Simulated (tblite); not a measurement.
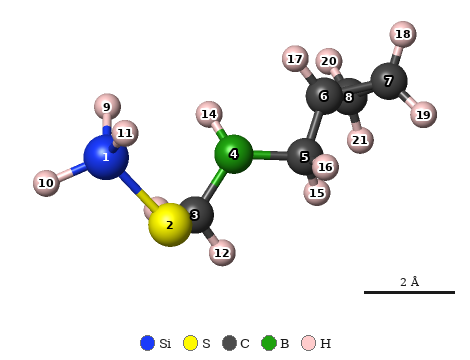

Figure 1. The starting structure (ball-and-stick view, seen at a tilt; atoms are numbered from 1 in the order of the input). Bond lengths as drawn: B–C 1.60 to 1.61 Å, B–H 1.20 Å, C–C 1.49 to 1.52 Å, C–H 1.09 to 1.12 Å, C–S 1.79 Å, H–Si 1.45 to 1.49 Å and S–Si 2.15 Å.

## Geometry relaxation of C5H13BSSi (part 1 of 4)

The run: geometry relaxation of C5H13BSSi. Method and program: GFN2-xTB geometry optimisation, gas phase (tblite 0.8.0).

It belongs to a series of runs on one base structure; here: H on C replaced by cPr.

## The input
```
{"job": {"kind": "relax", "xc": "GFN2-xTB", "basis": "xTB"}, "charge": 0, "multiplicity": 1}
Si     4.041900     0.752100     0.041400
S      3.000700    -0.965300    -0.737500
C      1.607600    -1.405800     0.294000
B      0.507100    -0.235200     0.175300
C     -0.839800    -0.465300    -0.655600
C     -1.794500     0.596300    -0.219600
C     -3.170900     0.708600    -0.803000
C     -2.974000     0.040100     0.543500
H      3.202300     1.455800     1.055600
H      5.310400     0.338100     0.634600
H      4.225000     1.676600    -1.065300
H      1.140000    -2.385200     0.041100
H      1.909700    -1.477300     1.346800
H      0.407100     0.430900     1.170700
H     -1.197800    -1.479300    -0.477500
H     -0.631100    -0.374900    -1.739700
H     -1.321700     1.546900     0.108700
H     -3.680500     1.676600    -0.772100
H     -3.446800     0.049900    -1.661600
H     -3.149200     0.588200     1.481200
H     -3.154300    -1.054800     0.510800
```

The first line tells a small driver script what to run in tblite; the rest is the geometry in Å.

Launched with:
```bash
OMP_NUM_THREADS=1 python <driver script> task.json out
```

## The program's output
```
step      E/eV     max force
  0    -639.29668    2.199
  1    -639.55565    1.369
  2    -639.73362    0.647
  3    -639.79126    0.655
  4    -639.86433    0.448
  5    -639.90002    0.457
  6    -639.93267    0.485
  7    -639.95840    0.397
  8    -639.98370    0.436
  9    -640.00469    0.410
 10    -640.02454    0.327
 11    -640.04315    0.396
 12    -640.06180    0.358
 13    -640.08028    0.264
 14    -640.09566    0.250
 15    -640.10803    0.320
 16    -640.12011    0.377
 17    -640.13106    0.279
 18    -640.14029    0.260
 19    -640.14853    0.218
 20    -640.15608    0.195
 21    -640.16257    0.198
 22    -640.16767    0.132
 23    -640.17194    0.165
 24    -640.17679    0.201
 25    -640.18284    0.176
 26    -640.18899    0.155
 27    -640.19403    0.144
 28    -640.19823    0.176
 29    -640.20245    0.239
 30    -640.20742    0.248
 31    -640.21294    0.200
 32    -640.21798    0.162
 33    -640.22191    0.136
 34    -640.22526    0.182
 35    -640.22911    0.174
 36    -640.23424    0.213
 37    -640.23987    0.221
 38    -640.24681    0.175
 39    -640.25250    0.141
 40    -640.25753    0.179
 41    -640.26161    0.153
 42    -640.26640    0.143
 43    -640.27008    0.148
 44    -640.27277    0.119
 45    -640.27531    0.120
 46    -640.27776    0.111
 47    -640.27950    0.079
 48    -640.28041    0.061
 49    -640.28098    0.058
 50    -640.28168    0.059
 51    -640.28266    0.069
 52    -640.28382    0.068
 53    -640.28480    0.065
 54    -640.28556    0.061
 55    -640.28633    0.073
 56    -640.28725    0.060
 57    -640.28814    0.068
 58    -640.28895    0.071
 59    -640.28974    0.063
 60    -640.29054    0.057
 61    -640.29125    0.058
 62    -640.29182    0.054
 63    -640.29234    0.053
 64    -640.29289    0.053
 65    -640.29346    0.051
 66    -640.29398    0.071
 67    -640.29453    0.071
 68    -640.29521    0.073
 69    -640.29597    0.061
 70    -640.29661    0.056
 71    -640.29708    0.059
 72    -640.29755    0.062
 73    -640.29824    0.081
 74    -640.29918    0.079
 75    -640.30001    0.056
 76    -640.30052    0.044
 77    -640.30087    0.043
 78    -640.30127    0.049
 79    -640.30182    0.057
 80    -640.30242    0.051
 81    -640.30292    0.041
 82    -640.30330    0.042
 83    -640.30364    0.043
 84    -640.30397    0.038
 85    -640.30425    0.032
 86    -640.30448    0.031
 87    -640.30470    0.033
 88    -640.30501    0.047
 89    -640.30550    0.064
 90    -640.30616    0.063
 91    -640.30679    0.055
 92    -640.30726    0.052
 93    -640.30761    0.046
 94    -640.30805    0.054
 95    -640.30864    0.062
 96    -640.30930    0.047
 97    -640.30982    0.049
 98    -640.31024    0.048
 99    -640.31063    0.039
100    -640.31100    0.039
101    -640.31127    0.043
102    -640.31149    0.042
103    -640.31171    0.036
104    -640.31197    0.034
105    -640.31226    0.035
106    -640.31256    0.031
107    -640.31286    0.031
108    -640.31307    0.032
109    -640.31326    0.030
110    -640.31349    0.029
111    -640.31385    0.038
112    -640.31433    0.044
113    -640.31481    0.044
114    -640.31511    0.038
115    -640.31526    0.030
116    -640.31538    0.023
117    -640.31554    0.031
118    -640.31572    0.033
119    -640.31588    0.026
120    -640.31599    0.020
121    -640.31605    0.019
122    -640.31610    0.014
123    -640.31615    0.013
124    -640.31620    0.015
125    -640.31629    0.021
126    -640.31640    0.028
127    -640.31653    0.027
128    -640.31668    0.029
129    -640.31684    0.031
130    -640.31701    0.032
131    -640.31720    0.038
132    -640.31740    0.040
133    -640.31763    0.037
134    -640.31789    0.038
135    -640.31817    0.038
136    -640.31841    0.032
137    -640.31858    0.028
138    -640.31869    0.028
139    -640.31877    0.029
140    -640.31884    0.023
141    -640.31892    0.016
142    -640.31896    0.016
143    -640.31901    0.021
144    -640.31905    0.019
145    -640.31908    0.012
146    -640.31910    0.008
```

## Trajectory as extended XYZ (Å, eV, eV/Å), 39 of the 147 frames kept, from step=0 to step=146
```
21
Properties=species:S:1:pos:R:3:forces:R:3 step=0 energy=-639.29668
Si    4.0419    0.7521    0.0414   -0.5760   0.3570   0.6200
S     3.0007   -0.9653   -0.7375    0.8550  -0.1370  -0.8580
C     1.6076   -1.4058    0.2940   -1.7080   0.2450   1.0730
B     0.5071   -0.2352    0.1753   -0.5160  -1.2810   1.2590
C    -0.8398   -0.4653   -0.6556    1.8990   0.8040  -0.7640
C    -1.7945    0.5963   -0.2196   -0.8020  -0.0150   0.0650
C    -3.1709    0.7086   -0.8030   -0.5600  -0.2220  -0.0170
C    -2.9740    0.0401    0.5435    0.0280   0.3730   0.0650
H     3.2023    1.4558    1.0556    0.2830  -0.4130  -0.3420
H     5.3104    0.3381    0.6346   -0.0790  -0.0670  -0.0460
H     4.2250    1.6766   -1.0653    0.0360  -0.1060  -0.1360
H     1.1400   -2.3852    0.0411    0.8910   0.5570  -0.3190
H     1.9097   -1.4773    1.3468    0.3080  -0.1350  -0.2590
H     0.4071    0.4309    1.1707    0.4000   0.1870  -0.8200
H    -1.1978   -1.4793   -0.4775   -0.1260   0.1500  -0.1190
H    -0.6311   -0.3749   -1.7397   -0.1230  -0.1970   0.2480
H    -1.3217    1.5469    0.1087   -0.5310  -0.8370  -0.1120
H    -3.6805    1.6766   -0.7721    0.3350  -0.3760  -0.3330
H    -3.4468    0.0499   -1.6616    0.2130   0.7200   0.8870
H    -3.1492    0.5882    1.4812   -0.6160  -0.6050  -0.6190
H    -3.1543   -1.0548    0.5108    0.3880   0.9980   0.5250
21
Properties=species:S:1:pos:R:3:forces:R:3 step=4 energy=-639.86433
Si    4.0159    0.7604    0.0557   -0.0700  -0.1120  -0.0980
S     3.0208   -0.9765   -0.7636   -0.2660   0.0830   0.2110
C     1.5647   -1.3959    0.3438    0.4230  -0.1010  -0.1080
B     0.4484   -0.3207    0.2758    0.1330   0.1240  -0.0530
C    -0.7783   -0.4279   -0.6798   -0.1810   0.0080  -0.0660
C    -1.8115    0.5755   -0.2390   -0.1750   0.1650   0.0870
C    -3.1967    0.7039   -0.7841    0.0490   0.0560  -0.2270
C    -2.9755    0.0644    0.5424   -0.0240  -0.0620   0.1350
H     3.2014    1.4284    1.0524   -0.1300  -0.0940   0.0870
H     5.2909    0.3332    0.6276   -0.0700  -0.0510  -0.0040
H     4.2271    1.6585   -1.0708    0.0030  -0.0570  -0.0600
H     1.2193   -2.3643   -0.0022    0.2610  -0.1780  -0.1530
H     1.9553   -1.4972    1.3483    0.2630  -0.1680   0.1280
H     0.4459    0.4793    1.1195    0.0780   0.3410   0.0950
H    -1.1843   -1.4252   -0.5053   -0.1020  -0.2420  -0.1520
H    -0.6179   -0.3840   -1.7566    0.2830   0.0990  -0.0310
H    -1.3736    1.4928    0.1086    0.0360   0.3050   0.1140
H    -3.6612    1.6726   -0.8085    0.0250   0.1970  -0.0860
H    -3.4501    0.0801   -1.6179   -0.2350  -0.2200  -0.1550
H    -3.2316    0.5574    1.4569   -0.3330   0.2200   0.1610
H    -3.1182   -0.9979    0.5688    0.0320  -0.3130   0.1750
21
Properties=species:S:1:pos:R:3:forces:R:3 step=8 energy=-639.98370
Si    3.9942    0.7520    0.0496    0.0520   0.1240   0.0610
S     2.9927   -0.9616   -0.7548    0.0720   0.1080  -0.2600
C     1.5997   -1.4130    0.3630   -0.2140  -0.0190   0.1100
B     0.4560   -0.3252    0.3042    0.1380   0.0410  -0.1190
C    -0.7837   -0.4211   -0.6785    0.0900  -0.0580   0.2480
C    -1.8290    0.5916   -0.2303    0.0160  -0.1370   0.0740
C    -3.2082    0.7013   -0.7996   -0.0140  -0.1510   0.1770
C    -2.9968    0.0697    0.5575   -0.0920   0.1070  -0.1480
H     3.1767    1.3957    1.0648   -0.0650  -0.0690   0.0020
H     5.2668    0.3202    0.6236   -0.0510  -0.0460   0.0100
H     4.2268    1.6377   -1.0838   -0.0350  -0.0440  -0.0040
H     1.3041   -2.3830   -0.0404    0.0290   0.0030   0.1460
H     2.0205   -1.5411    1.3615    0.0130  -0.1120  -0.0890
H     0.4799    0.5474    1.1014    0.1200  -0.1250  -0.1800
H    -1.1958   -1.4334   -0.5531   -0.0350   0.1110  -0.1280
H    -0.5594   -0.3606   -1.7566    0.0550   0.2110   0.3770
H    -1.3948    1.5210    0.1239   -0.0810  -0.0310  -0.0970
H    -3.6465    1.6933   -0.8405    0.0120  -0.2190  -0.0150
H    -3.4926    0.0583   -1.6219    0.0170   0.0460   0.0790
H    -3.3232    0.5791    1.4575    0.0060   0.0130  -0.2260
H    -3.0962   -1.0113    0.6243   -0.0330   0.2480  -0.0160
21
Properties=species:S:1:pos:R:3:forces:R:3 step=12 energy=-640.06180
Si    3.9846    0.7655    0.0556   -0.0620  -0.0770  -0.0100
S     2.9693   -0.9215   -0.7943   -0.1830   0.0620   0.0260
C     1.6087   -1.4325    0.3817    0.2800  -0.0340  -0.2210
B     0.4945   -0.3243    0.3026   -0.0920  -0.2070   0.1950
C    -0.7772   -0.4234   -0.6245   -0.0580   0.0400  -0.0250
C    -1.8379    0.5843   -0.2058   -0.0500   0.0100  -0.0290
C    -3.2154    0.6735   -0.8007    0.1250   0.0340  -0.1540
C    -3.0274    0.0867    0.5577    0.1030  -0.0200   0.1240
H     3.1396    1.3566    1.0772   -0.0220   0.0230   0.0040
H     5.2412    0.2980    0.6264    0.0310  -0.0250   0.0530
H     4.2193    1.6175   -1.0974    0.0020   0.0820   0.0060
H     1.3632   -2.4046   -0.0350   -0.2310  -0.0870   0.0320
H     2.0728   -1.5955    1.3537   -0.0080   0.1190  -0.0130
H     0.5409    0.5776    1.0504    0.2330   0.0650  -0.0400
H    -1.2144   -1.4269   -0.6136    0.0340   0.0010   0.0570
H    -0.4968   -0.2855   -1.6740    0.0500   0.1940  -0.0110
H    -1.4271    1.5365    0.1127    0.0020  -0.0540  -0.0370
H    -3.6372    1.6644   -0.8656   -0.0930   0.0290   0.0050
H    -3.5204    0.0398   -1.6144    0.1070  -0.1780  -0.0860
H    -3.3936    0.6133    1.4192   -0.0210   0.1720   0.1330
H    -3.0954   -0.9825    0.6602   -0.1480  -0.1490  -0.0090
21
Properties=species:S:1:pos:R:3:forces:R:3 step=15 energy=-640.10803
Si    3.9730    0.7669    0.0587   -0.0700  -0.0510   0.0110
S     2.9286   -0.8817   -0.8305   -0.0440  -0.0120  -0.1070
C     1.6434   -1.4533    0.3675   -0.2880  -0.0720   0.1200
B     0.5078   -0.3543    0.3292   -0.0020   0.0170   0.0800
C    -0.7763   -0.4217   -0.5845    0.0830   0.0050  -0.1120
C    -1.8461    0.5750   -0.1911   -0.0220   0.0970   0.0590
C    -3.2060    0.6528   -0.8152   -0.1380  -0.0480   0.0390
C    -3.0398    0.0987    0.5707   -0.1390  -0.0300  -0.0390
H     3.1094    1.3333    1.0865    0.0880   0.0260  -0.0670
H     5.2249    0.2784    0.6365   -0.0610   0.0140   0.0090
H     4.2129    1.6149   -1.1021    0.0060   0.0470   0.1190
H     1.3664   -2.4311   -0.0210   -0.0600  -0.0170  -0.0670
H     2.1078   -1.6151    1.3408    0.1060   0.1320  -0.0730
H     0.6253    0.6006    1.0017    0.1610  -0.0110   0.0200
H    -1.2206   -1.4147   -0.6503    0.0200  -0.1100   0.0030
H    -0.4462   -0.1973   -1.6045    0.0580   0.0330  -0.0940
H    -1.4510    1.5362    0.0957    0.1470   0.1500   0.0930
H    -3.6447    1.6382   -0.8837   -0.0030  -0.0050  -0.0840
H    -3.5169    0.0025   -1.6171    0.1730  -0.1270  -0.0050
H    -3.4401    0.6600    1.4017    0.1030  -0.0040   0.0170
H    -3.1208   -0.9713    0.6829   -0.1190  -0.0340   0.0790
21
Properties=species:S:1:pos:R:3:forces:R:3 step=19 energy=-640.14853
Si    3.9562    0.7519    0.0564   -0.0470  -0.0670  -0.0460
S     2.8803   -0.8647   -0.8668   -0.1910  -0.0240   0.0610
C     1.6194   -1.4749    0.3689    0.0690   0.0520  -0.0370
B     0.5066   -0.3658    0.3529    0.0310   0.1500  -0.1550
C    -0.7710   -0.4144   -0.5774   -0.0590   0.0660   0.0380
C    -1.8520    0.5807   -0.1764    0.0200  -0.0470  -0.0140
C    -3.2123    0.6348   -0.8171    0.1290   0.0290  -0.0230
C    -3.0603    0.1001    0.5733    0.1010   0.0240   0.0410
H     3.1094    1.3338    1.0814    0.0020   0.0410   0.0260
H     5.2037    0.2692    0.6457   -0.0570  -0.0570  -0.0080
H     4.2108    1.6290   -1.0757    0.0090   0.0340   0.0400
H     1.3392   -2.4517   -0.0197    0.0350   0.0030   0.0340
H     2.1426   -1.5945    1.3161    0.0110  -0.0770  -0.0400
H     0.7091    0.6047    0.9812   -0.0310  -0.0090   0.0380
H    -1.2100   -1.4154   -0.6664    0.0880   0.1490  -0.0660
H    -0.4130   -0.1425   -1.5821   -0.0440  -0.1040   0.0530
H    -1.4402    1.5481    0.1026   -0.0990  -0.1350   0.0640
H    -3.6568    1.6160   -0.9128   -0.0280  -0.0730  -0.1210
H    -3.4674   -0.0449   -1.6176    0.0700   0.0060   0.0610
H    -3.4367    0.6854    1.3986   -0.0210  -0.0280   0.0020
H    -3.1663   -0.9679    0.7069    0.0120   0.0690   0.0530
21
Properties=species:S:1:pos:R:3:forces:R:3 step=23 energy=-640.17194
Si    3.9287    0.7323    0.0490   -0.0220   0.0440   0.0230
S     2.8082   -0.8444   -0.8940    0.0290   0.1130  -0.1170
C     1.6140   -1.4850    0.3704    0.0240  -0.0090   0.0090
B     0.5249   -0.3505    0.3462    0.0670  -0.0710   0.0650
C    -0.7654   -0.3968   -0.5603    0.1180  -0.0080  -0.0350
C    -1.8542    0.5786   -0.1617    0.0390   0.0290   0.0360
C    -3.1986    0.6198   -0.8227   -0.0260  -0.0470   0.0060
C    -3.0662    0.1094    0.5824   -0.0360   0.0020  -0.0060
H     3.1040    1.3328    1.0843    0.0040   0.0080   0.0080
H     5.1688    0.2424    0.6491   -0.0700  -0.1140  -0.0370
H     4.2094    1.6400   -1.0523   -0.0130  -0.0180   0.0000
H     1.3415   -2.4669   -0.0122   -0.0570   0.0340   0.0330
H     2.1793   -1.6081    1.2912   -0.0500  -0.0340   0.0470
H     0.7699    0.6164    0.9637   -0.0950   0.0300   0.0030
H    -1.1911   -1.3914   -0.7016    0.0050  -0.0370   0.0620
H    -0.3861   -0.1086   -1.5482   -0.0480   0.0460  -0.1280
H    -1.4564    1.5422    0.1246    0.0090   0.0920   0.0910
H    -3.6666    1.5833   -0.9655    0.0290  -0.0170  -0.0360
H    -3.4251   -0.0855   -1.6064    0.0280  -0.0660  -0.0110
H    -3.4562    0.7077    1.3914    0.0050   0.0450   0.0000
H    -3.1917   -0.9506    0.7444    0.0610  -0.0230  -0.0120
21
Properties=species:S:1:pos:R:3:forces:R:3 step=27 energy=-640.19403
Si    3.8989    0.7242    0.0457    0.0470   0.0630   0.0110
S     2.7461   -0.8028   -0.9359   -0.0450   0.0250   0.0560
C     1.6190   -1.4880    0.3695   -0.0640  -0.0040   0.0610
B     0.5532   -0.3406    0.3433   -0.1240   0.0690  -0.0270
C    -0.7375   -0.3772   -0.5674   -0.1310   0.0330  -0.0160
C    -1.8412    0.5851   -0.1438   -0.0050   0.0050  -0.0050
C    -3.1801    0.6015   -0.8267    0.0500  -0.0250   0.0170
C    -3.0645    0.1144    0.5892    0.0540  -0.0200  -0.0320
H     3.1075    1.3467    1.0902   -0.0520   0.0040   0.0500
H     5.1184    0.1804    0.6378   -0.0430  -0.1230  -0.0320
H     4.2067    1.6504   -1.0297    0.0020  -0.0100  -0.0520
H     1.3165   -2.4647    0.0031    0.0050  -0.0150  -0.0880
H     2.1869   -1.6246    1.2852    0.1100   0.0260   0.0050
H     0.7709    0.6275    0.9678    0.0040   0.0050   0.0360
H    -1.1630   -1.3753   -0.7003    0.0170  -0.0080   0.0850
H    -0.3980   -0.0909   -1.5729   -0.0350   0.0700   0.0270
H    -1.4666    1.5518    0.1767    0.0240  -0.0250  -0.0860
H    -3.6663    1.5491   -1.0215    0.0780  -0.0640   0.0680
H    -3.3702   -0.1343   -1.5962    0.0370   0.0080   0.0490
H    -3.4552    0.7289    1.3909    0.0220  -0.0410  -0.1120
H    -3.1902   -0.9445    0.7668    0.0510   0.0270  -0.0150
```

Timing: the GFN2-xTB geometry optimisation behind this (21 atoms in its input) took 1.1 s on one thread of Intel Xeon 6975P-C, with a peak memory of 0.18 GiB. The host was shared with other jobs, which can slow a run.
